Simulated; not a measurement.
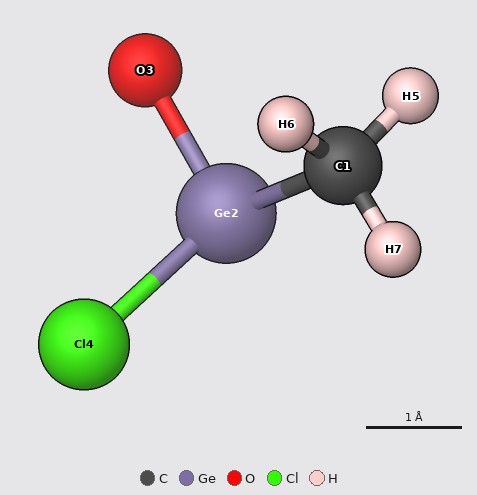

Fig. 1: The starting structure (ball-and-stick view, seen at a tilt; atoms are numbered from 1 in the order of the input). Sticks mark near contacts.

## Geometry relaxation, with input and output: CH₃ClGeO

- system: CH₃ClGeO
- method: PBE0/def2-SVP, RKS

Figures and captions count atoms from 1; the log counts them from 0 in places.

### Input file
```yaml
crystal:
  periodic: [false, false, false]
  atoms:
    - {symbol: C, position_ang: [0.070000, 1.235100, -0.045900]}
    - {symbol: Ge, position_ang: [-0.661500, -0.553500, 0.272700]}
    - {symbol: O, position_ang: [0.714600, -1.504600, 0.880000]}
    - {symbol: Cl, position_ang: [-1.247100, -1.432100, -1.639400]}
    - {symbol: H, position_ang: [0.419500, 1.652400, 0.898100]}
    - {symbol: H, position_ang: [0.906900, 1.122600, -0.737600]}
    - {symbol: H, position_ang: [-0.694800, 1.876200, -0.480900]}
basis:
  gaussian:
    orbitals: def2-SVP
hamiltonian:
  xc: pbe0
relax: {}
```

Launch command:
```bash
dft run in.yaml --threads 1 --pin off --max-ram 3480MiB --events-out events.jsonl --progress --plain --runs-dir runs
```

### What the program printed
```
The last accepted step is kept in runs//last_step.txt (removed where the run ends without a failure and the disk answers)
Functional definition: PBE0
  name "PBE0"
  parameter a = 0.25
  parameter kappa = 0.804
  parameter beta = 0.06672455060314922
  exchange = (1 - a)*pbe_x(kappa = kappa, mu = beta*pi^2/3) + a*exact_x
  correlation = pbe_c(beta = beta)
968 factors; integrals over basis functions are off by at most 2.8e-4 eV
mean field evaluation 1: about -72131.8288 eV, gradient 7.4e1 eV
mean field evaluation 2: about -71988.0735 eV, gradient 2.0e2 eV
mean field evaluation 4: about -72143.2823 eV, gradient 2.7e1 eV
mean field evaluation 8: about -72144.8142 eV, gradient 4.6e-1 eV
mean field evaluation 16: about -72144.8248 eV, gradient 1.4e-4 eV
mean field -72144.82477472 eV, -2651.2734089523 hartree, gradient 5.4e-5 eV, S^2 0.000000; 0 other end points of the search recorded, 0 dependent functions left out
the calculation of the forces begins
reference -72144.82479682 eV, -2651.2734097645 hartree; 33, 33 occupied and 60, 60 virtual orbitals, 968 factors
relax step   1: F+E_penalty+E_count = -72144.82477472 eV  Δ(F+E_penalty+E_count) = +0.000e0 eV  max|allowed force component| = 4.924e0 eV/Å  Δτ_max = 0.0000 Å  (31 SCF iters, accepted)
these checks for a lower state are left out or cut short: starts, cluster_reference, orbital_swaps, neighbouring_geometries, increment
968 factors; integrals over basis functions are off by at most 2.9e-4 eV
mean field -72145.58324475 eV, -2651.3012822120 hartree, gradient 2.4e-5 eV, S^2 0.000000; 0 other end points of the search recorded, 0 dependent functions left out
[... from here on the field's lines of each further geometry are left out, up to the last ...]
relax step   2: F+E_penalty+E_count = -72145.58324475 eV  Δ(F+E_penalty+E_count) = -7.585e-1 eV  max|allowed force component| = 3.440e0 eV/Å  Δτ_max = 0.1946 Å  (38 SCF iters, accepted)
relax step   3: F+E_penalty+E_count = -72145.96404738 eV  Δ(F+E_penalty+E_count) = -3.808e-1 eV  max|allowed force component| = 1.436e0 eV/Å  Δτ_max = 0.1949 Å  (36 SCF iters, accepted)
relax step   4: F+E_penalty+E_count = -72146.10102691 eV  Δ(F+E_penalty+E_count) = -1.370e-1 eV  max|allowed force component| = 1.076e0 eV/Å  Δτ_max = 0.1225 Å  (31 SCF iters, accepted)
relax step   5: F+E_penalty+E_count = -72146.16298097 eV  Δ(F+E_penalty+E_count) = -6.195e-2 eV  max|allowed force component| = 1.373e0 eV/Å  Δτ_max = 0.1165 Å  (32 SCF iters, accepted)
relax step   6: F+E_penalty+E_count = -72146.21525890 eV  Δ(F+E_penalty+E_count) = -5.228e-2 eV  max|allowed force component| = 2.227e-1 eV/Å  Δτ_max = 0.0672 Å  (31 SCF iters, accepted)
relax step   7: F+E_penalty+E_count = -72146.22215651 eV  Δ(F+E_penalty+E_count) = -6.898e-3 eV  max|allowed force component| = 1.006e-1 eV/Å  Δτ_max = 0.0323 Å  (28 SCF iters, accepted)
relax step   8: F+E_penalty+E_count = -72146.22334039 eV  Δ(F+E_penalty+E_count) = -1.184e-3 eV  max|allowed force component| = 3.799e-2 eV/Å  Δτ_max = 0.0196 Å  (29 SCF iters, accepted)
relax step   9: F+E_penalty+E_count = -72146.22437965 eV  Δ(F+E_penalty+E_count) = -1.039e-3 eV  max|allowed force component| = 3.848e-2 eV/Å  Δτ_max = 0.0549 Å  (26 SCF iters, accepted)
relax step  10: F+E_penalty+E_count = -72146.22392536 eV  Δ(F+E_penalty+E_count) = +4.543e-4 eV  max|allowed force component| = 1.804e-1 eV/Å  Δτ_max = 0.1000 Å  (30 SCF iters, rejected (line search))
relax step  11: F+E_penalty+E_count = -72146.22453289 eV  Δ(F+E_penalty+E_count) = -1.532e-4 eV  max|allowed force component| = 6.523e-2 eV/Å  Δτ_max = 0.0363 Å  (27 SCF iters, accepted)
relax step  12: F+E_penalty+E_count = -72146.22570068 eV  Δ(F+E_penalty+E_count) = -1.168e-3 eV  max|allowed force component| = 5.032e-2 eV/Å  Δτ_max = 0.0480 Å  (27 SCF iters, accepted)
relax step  13: F+E_penalty+E_count = -72146.22606768 eV  Δ(F+E_penalty+E_count) = -3.670e-4 eV  max|allowed force component| = 4.586e-2 eV/Å  Δτ_max = 0.0196 Å  (27 SCF iters, accepted)
relax step  14: F+E_penalty+E_count = -72146.22649394 eV  Δ(F+E_penalty+E_count) = -4.263e-4 eV  max|allowed force component| = 4.367e-2 eV/Å  Δτ_max = 0.0430 Å  (26 SCF iters, accepted)
relax step  15: F+E_penalty+E_count = -72146.22634197 eV  Δ(F+E_penalty+E_count) = +1.520e-4 eV  max|allowed force component| = 8.369e-2 eV/Å  Δτ_max = 0.0513 Å  (26 SCF iters, rejected (line search))
relax step  16: F+E_penalty+E_count = -72146.22680105 eV  Δ(F+E_penalty+E_count) = -3.071e-4 eV  max|allowed force component| = 3.398e-2 eV/Å  Δτ_max = 0.0250 Å  (28 SCF iters, accepted)
relax step  17: F+E_penalty+E_count = -72146.22689324 eV  Δ(F+E_penalty+E_count) = -9.219e-5 eV  max|allowed force component| = 2.801e-2 eV/Å  Δτ_max = 0.0155 Å  (29 SCF iters, accepted)
relax step  18: F+E_penalty+E_count = -72146.22697460 eV  Δ(F+E_penalty+E_count) = -8.136e-5 eV  max|allowed force component| = 1.427e-2 eV/Å  Δτ_max = 0.0155 Å  (29 SCF iters, accepted)
the calculation of the forces begins
reference -72146.22703548 eV, -2651.3249410849 hartree; 33, 33 occupied and 60, 60 virtual orbitals, 968 factors
relax step  19: F+E_penalty+E_count = -72146.22701253 eV  Δ(F+E_penalty+E_count) = -3.793e-5 eV  max|allowed force component| = 5.605e-3 eV/Å  Δτ_max = 0.0133 Å  (29 SCF iters, accepted)
968 factors; integrals over basis functions are off by at most 3.6e-4 eV
mean field evaluation 128: about -72142.6937 eV, gradient 3.7e1 eV
```

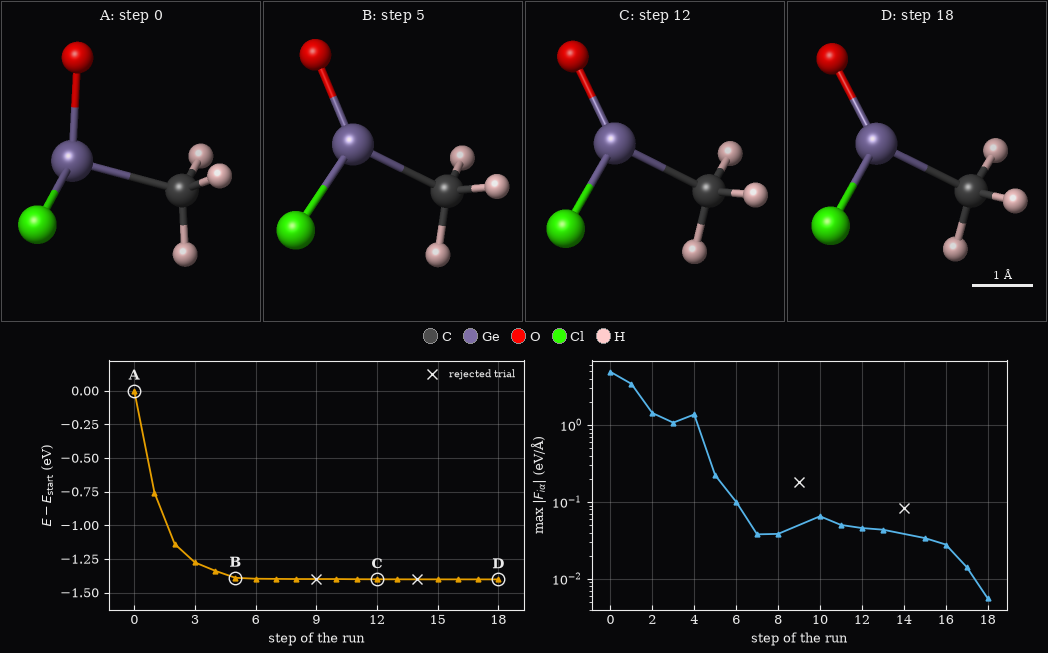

Fig. 2: Frames of the relaxation (ball-and-stick view, seen at a tilt) above the curves, on which the letters mark them (the first geometry is step 0 here and step 1 in the log).

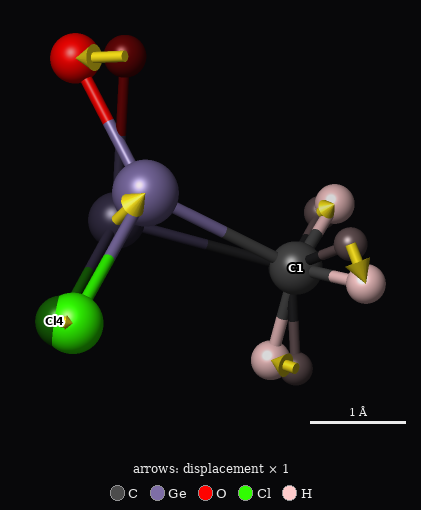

Fig. 3: Start (faint) and end (solid) with the displacements as yellow arrows, at true length (ball-and-stick view, seen at a tilt). The two geometries are laid on each other by the best rigid fit. O3 moves most after the best rigid fit: 0.64 Å. Largest moves by element: O 0.64 Å, Ge 0.54 Å, H 0.45 Å, Cl 0.12 Å, C 0.07 Å. Among the contacts that change: Ge2–O3 1.780 → 1.627 Å, Ge2–Cl4 2.184 → 2.154 Å, C1–Ge2 1.958 → 1.930 Å, C1–H5 1.090 → 1.098 Å. Among the angles that change: C1–Ge2–O3 104.8° → 130.9°, O3–Ge2–Cl4 106.9° → 121.4°. Over 18 geometry steps the energy falls by 1.402 eV. Largest force component: 4.9 eV/Å at the start, 0.0056 eV/Å at the end. The line search rejected the trial steps at points 9, 14 (counted from 0) and went back. (Atoms are counted from 1 in the order of the input.)

```
mean field -72146.22701253 eV, -2651.3249402415 hartree, gradient 8.4e-5 eV, S^2 0.000000; 1 other end points of the search recorded, 0 dependent functions left out
the calculation of the forces begins
reference -72146.22703548 eV, -2651.3249410849 hartree; 33, 33 occupied and 60, 60 virtual orbitals, 968 factors
Total energy: -72146.22703548 eV, -2651.3249410849 hartree
Atom 0 at     0.112190     1.251066    -0.094498 Å, force    -0.001452     0.003505    -0.001694 eV/Å
Atom 1 at    -0.155765    -0.652553     0.076570 Å, force     0.003141    -0.001191     0.005605 eV/Å
Atom 2 at     0.254779    -1.683184     1.267257 Å, force    -0.002059    -0.000211    -0.002901 eV/Å
Atom 3 at    -1.176223    -1.331903    -1.694247 Å, force    -0.000510    -0.000223    -0.000769 eV/Å
Atom 4 at     0.623319     1.628720     0.800436 Å, force    -0.000600    -0.000441    -0.002381 eV/Å
Atom 5 at     0.714938     1.445174    -0.993232 Å, force    -0.001707     0.000393     0.002142 eV/Å
Atom 6 at    -0.865638     1.738780    -0.215285 Å, force     0.003186    -0.001834    -0.000003 eV/Å
Dipole moment:     0.005222     0.877033    -0.312436 e Å
```

### Trajectory as extended XYZ (Å, eV, eV/Å), 19 frames, from step=1 to step=19
```
7
Properties=species:S:1:pos:R:3:forces:R:3 step=1 energy=-72144.82478
C     0.0700    1.2351   -0.0459   -0.9806   0.4896   0.2114
Ge   -0.6615   -0.5535    0.2727    4.9245  -2.4604  -0.0351
O     0.7146   -1.5046    0.8800   -3.4300   1.7010  -0.4901
Cl   -1.2471   -1.4321   -1.6394   -0.5486   0.2664   0.3525
H     0.4195    1.6524    0.8981    0.0720   0.0279   0.2717
H     0.9069    1.1226   -0.7376    0.0880  -0.3633  -0.1554
H    -0.6948    1.8762   -0.4809   -0.1254   0.3387  -0.1550
7
Properties=species:S:1:pos:R:3:forces:R:3 step=2 energy=-72145.58325
C     0.0535    1.2720   -0.0478   -0.6644  -0.2291   0.0859
Ge   -0.4978   -0.5952    0.1761    3.4395  -1.6039   0.6359
O     0.6762   -1.5519    0.9907   -2.5311   1.3905  -0.9750
Cl   -1.3134   -1.4307   -1.6555   -0.2682   0.2334   0.3708
H     0.4200    1.6572    0.9092    0.0160  -0.0368   0.0693
H     0.8863    1.1296   -0.7483    0.0772   0.1079  -0.0880
H    -0.7172    1.9149   -0.4774   -0.0690   0.1380  -0.0988
7
Properties=species:S:1:pos:R:3:forces:R:3 step=3 energy=-72145.96405
C     0.0378    1.2997   -0.0551   -0.0183  -0.9043   0.0030
Ge   -0.3231   -0.6303    0.0972    1.4364  -0.7363   0.7738
O     0.6228   -1.6162    1.0689   -1.3824   1.0066  -1.0105
Cl   -1.3751   -1.4127   -1.6379    0.0442   0.2128   0.3922
H     0.4012    1.6614    0.9177   -0.0469  -0.0230  -0.1119
H     0.8848    1.1627   -0.7508    0.0433   0.5339  -0.0112
H    -0.7409    1.9315   -0.4930   -0.0764  -0.0897  -0.0354
7
Properties=species:S:1:pos:R:3:forces:R:3 step=4 energy=-72146.10103
C     0.0553    1.2935   -0.0749    0.3931  -0.8341  -0.2012
Ge   -0.2198   -0.6509    0.0496    0.6470  -0.4988   0.9329
O     0.5537   -1.6600    1.1257   -0.8732   0.9020  -1.0759
Cl   -1.4153   -1.3891   -1.6045    0.1539   0.1438   0.2794
H     0.3862    1.6457    0.9140   -0.0640   0.0082  -0.1267
H     0.9221    1.2773   -0.7730   -0.2598   0.4391   0.1875
H    -0.7747    1.8797   -0.4900    0.0031  -0.1602   0.0040
7
Properties=species:S:1:pos:R:3:forces:R:3 step=5 energy=-72146.16298
C     0.0828    1.2712   -0.0956    0.4603  -0.3142  -0.4133
Ge   -0.1913   -0.6584    0.0307    0.9600  -0.1788   1.3734
O     0.4844   -1.6809    1.1447   -0.5635   0.7062  -0.8472
Cl   -1.4000   -1.3562   -1.5551   -0.3843  -0.1921  -0.4819
H     0.3873    1.6249    0.9002   -0.0410   0.0313  -0.0702
H     0.9469    1.3868   -0.8041   -0.5945   0.0869   0.4083
H    -0.8024    1.8087   -0.4739    0.1630  -0.1393   0.0309
7
Properties=species:S:1:pos:R:3:forces:R:3 step=6 energy=-72146.21526
C     0.1101    1.2575   -0.0990   -0.1509   0.1593   0.1310
Ge   -0.1563   -0.6470    0.0621    0.0013  -0.2227  -0.0781
O     0.4328   -1.7227    1.1345   -0.0116   0.1302   0.0163
Cl   -1.3994   -1.3567   -1.5547    0.0386   0.1336   0.0486
H     0.3963    1.6624    0.8821    0.0139  -0.0507  -0.0126
H     0.9208    1.4433   -0.8126    0.1267  -0.0404  -0.1077
H    -0.7966    1.7592   -0.4654   -0.0179  -0.1093   0.0026
7
Properties=species:S:1:pos:R:3:forces:R:3 step=7 energy=-72146.22216
C     0.1089    1.2530   -0.0997   -0.0243   0.0903   0.0418
Ge   -0.1485   -0.6524    0.0579    0.0238  -0.1006   0.0314
O     0.4359   -1.7083    1.1519   -0.0251   0.0584  -0.0287
Cl   -1.3990   -1.3252   -1.5616    0.0046   0.0355  -0.0024
H     0.3973    1.6540    0.8817    0.0096  -0.0162  -0.0148
H     0.9199    1.4367   -0.8194    0.0124  -0.0148  -0.0233
H    -0.8069    1.7382   -0.4638   -0.0009  -0.0526  -0.0039
7
Properties=species:S:1:pos:R:3:forces:R:3 step=8 energy=-72146.22334
C     0.1099    1.2513   -0.0990    0.0040   0.0380   0.0127
Ge   -0.1431   -0.6548    0.0592    0.0024  -0.0161   0.0186
O     0.4314   -1.7053    1.1615   -0.0059  -0.0084  -0.0029
Cl   -1.3939   -1.3072   -1.5676    0.0022   0.0004  -0.0085
H     0.4035    1.6551    0.8792    0.0049  -0.0027  -0.0090
H     0.9140    1.4348   -0.8272   -0.0080  -0.0015  -0.0083
H    -0.8143    1.7221   -0.4591    0.0003  -0.0098  -0.0027
7
Properties=species:S:1:pos:R:3:forces:R:3 step=9 energy=-72146.22438
C     0.1102    1.2498   -0.0986    0.0173   0.0385   0.0296
Ge   -0.1421   -0.6566    0.0695   -0.0018   0.0034  -0.0128
O     0.3960   -1.7114    1.1861   -0.0056   0.0157  -0.0072
Cl   -1.3499   -1.3008   -1.5928   -0.0039  -0.0165  -0.0110
H     0.4476    1.6551    0.8642    0.0070   0.0046   0.0052
H     0.8754    1.4391   -0.8660    0.0025  -0.0270  -0.0085
H    -0.8297    1.7209   -0.4153   -0.0154  -0.0187   0.0047
7
Properties=species:S:1:pos:R:3:forces:R:3 step=10 energy=-72146.22392 accepted=F
C     0.1110    1.2506   -0.0945    0.0988   0.1278  -0.0634
Ge   -0.1442   -0.6562    0.0813    0.0093  -0.0696   0.0193
O     0.3300   -1.7122    1.2288   -0.0369   0.1043  -0.0921
Cl   -1.2684   -1.3006   -1.6432    0.0219  -0.0067   0.0337
H     0.5341    1.6548    0.8395   -0.0716  -0.0454  -0.1300
H     0.8045    1.4396   -0.9365   -0.1498  -0.0595   0.1804
H    -0.8593    1.7201   -0.3285    0.1284  -0.0510   0.0520
7
Properties=species:S:1:pos:R:3:forces:R:3 step=11 energy=-72146.22453
C     0.1109    1.2535   -0.0909   -0.0169  -0.0592  -0.0466
Ge   -0.1460   -0.6527    0.0709    0.0259  -0.0242   0.0652
O     0.3766   -1.7074    1.1953   -0.0128   0.0078  -0.0148
Cl   -1.3220   -1.3000   -1.6133    0.0008   0.0018  -0.0060
H     0.4789    1.6664    0.8565    0.0005  -0.0161   0.0210
H     0.8506    1.4226   -0.8867    0.0019   0.0433  -0.0168
H    -0.8414    1.7136   -0.3848    0.0006   0.0467  -0.0020
7
Properties=species:S:1:pos:R:3:forces:R:3 step=12 energy=-72146.22570
C     0.1107    1.2522   -0.0930    0.0213   0.0181  -0.0335
Ge   -0.1463   -0.6540    0.0758    0.0083  -0.0429   0.0336
O     0.3442   -1.7071    1.2174   -0.0200   0.0503  -0.0441
Cl   -1.2839   -1.3055   -1.6347    0.0109   0.0008   0.0116
H     0.5178    1.6562    0.8442   -0.0204  -0.0196  -0.0332
H     0.8168    1.4320   -0.9195   -0.0432  -0.0002   0.0455
H    -0.8517    1.7223   -0.3431    0.0431  -0.0065   0.0201
7
Properties=species:S:1:pos:R:3:forces:R:3 step=13 energy=-72146.22607
C     0.1107    1.2516   -0.0941    0.0278   0.0266  -0.0209
Ge   -0.1480   -0.6541    0.0766    0.0053  -0.0304   0.0080
O     0.3311   -1.7032    1.2261   -0.0164   0.0392  -0.0326
Cl   -1.2678   -1.3098   -1.6442    0.0098  -0.0008   0.0137
H     0.5341    1.6495    0.8384   -0.0207  -0.0114  -0.0328
H     0.8021    1.4361   -0.9318   -0.0419  -0.0127   0.0459
H    -0.8546    1.7259   -0.3240    0.0360  -0.0105   0.0187
7
Properties=species:S:1:pos:R:3:forces:R:3 step=14 energy=-72146.22649
C     0.1117    1.2513   -0.0951    0.0261   0.0404  -0.0188
Ge   -0.1473   -0.6541    0.0729   -0.0297  -0.0177   0.0107
O     0.2997   -1.6932    1.2436    0.0016   0.0200  -0.0235
Cl   -1.2355   -1.3224   -1.6630    0.0161   0.0047   0.0101
H     0.5685    1.6379    0.8266   -0.0191  -0.0086  -0.0366
H     0.7706    1.4442   -0.9562   -0.0354  -0.0124   0.0437
H    -0.8601    1.7325   -0.2818    0.0404  -0.0265   0.0144
7
Properties=species:S:1:pos:R:3:forces:R:3 step=15 energy=-72146.22634 accepted=F
C     0.1106    1.2514   -0.0942   -0.0134   0.0772  -0.0083
Ge   -0.1625   -0.6513    0.0783    0.0376  -0.0321  -0.0271
O     0.2744   -1.6841    1.2582   -0.0248   0.0121  -0.0082
Cl   -1.1923   -1.3339   -1.6881    0.0049   0.0142   0.0294
H     0.6087    1.6284    0.8111   -0.0379  -0.0173  -0.0642
H     0.7335    1.4418   -0.9830   -0.0501  -0.0191   0.0652
H    -0.8649    1.7437   -0.2353    0.0837  -0.0350   0.0132
7
Properties=species:S:1:pos:R:3:forces:R:3 step=16 energy=-72146.22680
C     0.1114    1.2512   -0.0945    0.0060   0.0323  -0.0083
Ge   -0.1535   -0.6531    0.0751    0.0005  -0.0130   0.0013
O     0.2865   -1.6885    1.2513   -0.0072   0.0086  -0.0124
Cl   -1.2142   -1.3264   -1.6753    0.0072   0.0041   0.0106
H     0.5880    1.6342    0.8181   -0.0155  -0.0077  -0.0284
H     0.7517    1.4424   -0.9692   -0.0250  -0.0074   0.0295
H    -0.8623    1.7363   -0.2585    0.0340  -0.0169   0.0077
7
Properties=species:S:1:pos:R:3:forces:R:3 step=17 energy=-72146.22689
C     0.1115    1.2511   -0.0944   -0.0015   0.0261  -0.0040
Ge   -0.1555   -0.6527    0.0757    0.0077  -0.0074   0.0002
O     0.2763   -1.6859    1.2568   -0.0076   0.0017  -0.0064
Cl   -1.2007   -1.3287   -1.6826    0.0032   0.0027   0.0078
H     0.6006    1.6319    0.8123   -0.0120  -0.0068  -0.0223
H     0.7390    1.4426   -0.9777   -0.0178  -0.0038   0.0206
H    -0.8636    1.7379   -0.2432    0.0280  -0.0126   0.0041
7
Properties=species:S:1:pos:R:3:forces:R:3 step=18 energy=-72146.22697
C     0.1118    1.2510   -0.0944   -0.0037   0.0136  -0.0016
Ge   -0.1561   -0.6526    0.0762    0.0075  -0.0026   0.0027
O     0.2650   -1.6841    1.2624   -0.0052  -0.0016  -0.0029
Cl   -1.1874   -1.3306   -1.6891    0.0004   0.0010   0.0029
H     0.6129    1.6300    0.8060   -0.0054  -0.0035  -0.0109
H     0.7260    1.4436   -0.9861   -0.0079  -0.0005   0.0087
H    -0.8647    1.7387   -0.2280    0.0143  -0.0063   0.0011
7
Properties=species:S:1:pos:R:3:forces:R:3 step=19 energy=-72146.22701
C     0.1122    1.2511   -0.0945   -0.0015   0.0035  -0.0017
Ge   -0.1558   -0.6526    0.0766    0.0031  -0.0012   0.0056
O     0.2548   -1.6832    1.2673   -0.0021  -0.0002  -0.0029
Cl   -1.1762   -1.3319   -1.6942   -0.0005  -0.0002  -0.0008
H     0.6233    1.6287    0.8004   -0.0006  -0.0004  -0.0024
H     0.7149    1.4452   -0.9932   -0.0017   0.0004   0.0021
H    -0.8656    1.7388   -0.2153    0.0032  -0.0018   0.0000
```

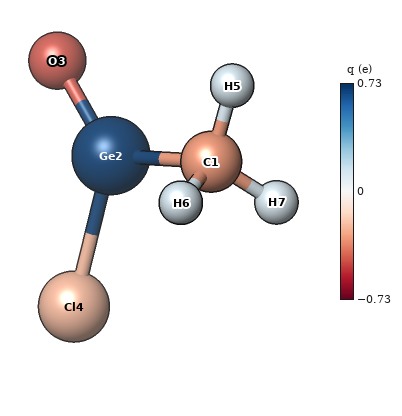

Fig. 4: Mulliken charges, as the colour of each atom (ball-and-stick view, seen at a tilt; atoms are numbered from 1 in the order of the input). By element: C −0.32, Ge +0.70, O −0.47, Cl −0.25 and H +0.11 e.

### Results in brief

| quantity | value |
| --- | --- |
| outcome | converged |
| total energy | −2651.324941 hartree |
| basis functions | 93 |
| largest force | 0.007 eV/Å |
| SCF solution under orbital rotations | stable |
| dipole moment | 4.47 D |
| hardware | 1 thread of Arm Neoverse V2, 24 GiB of memory available, shared host |
| wall time | 71 s |
| peak memory | 0.2 GiB |
